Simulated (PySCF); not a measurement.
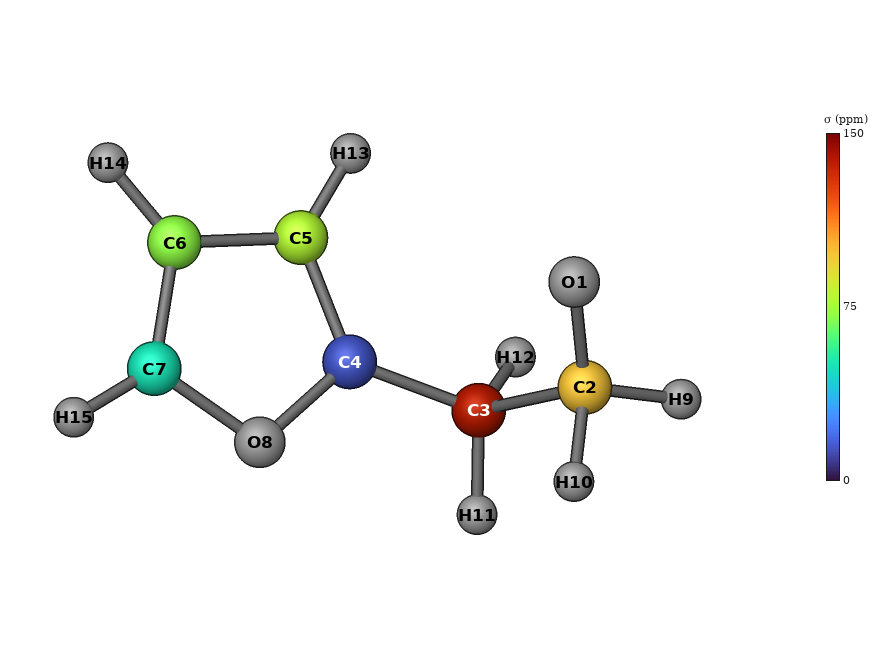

Atoms are coloured by their isotropic NMR shieldings (C only, the others grey). Charge −1, singlet. Geometry: an image of a reaction path computed with GFN2-xTB, not a minimum. Method: GIAO PBE0/pcSseg-1 NMR shielding, non-relativistic, gas phase (PySCF 2.14.0).

List the isotropic NMR shieldings of the C atoms.

| atom | σ (ppm) |
| --- | --- |
| C2 | 96.7 |
| C3 | 138.7 |
| C4 | 14.6 |
| C5 | 79.0 |
| C6 | 71.6 |
| C7 | 50.0 |

Time and hardware: the PBE0/pcSseg-1 NMR shielding run behind this (15 atoms in its input) took 20 s of wall time on one thread of Arm Neoverse V1, with a peak memory of 0.78 GiB. The host was shared with other jobs.
